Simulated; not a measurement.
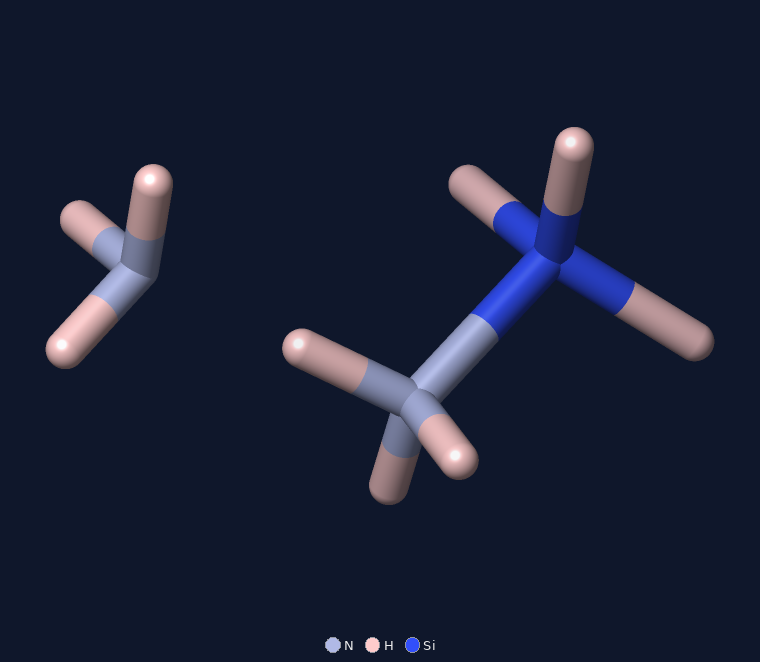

State: charge +1, singlet. The geometry was computed by an optimisation with PBE0-D4/def2-TZVP. No frequency run is at hand to confirm it as a minimum. Level of theory: RKS PBE0-D4/def2-TZVPP.

### Estimate the HOMO energy (Kohn–Sham orbital).

−13.51 eV.

### Estimate the HOMO–LUMO gap.

8.69 eV.

### What is the dispersion correction?

−11.3 kJ/mol.

The PBE0-D4/def2-TZVPP run behind this (12 atoms in its input) needed 1.6 s of wall time on 4 threads of AMD EPYC 7B13. The host was shared, so the time is rough. The program was a development build.
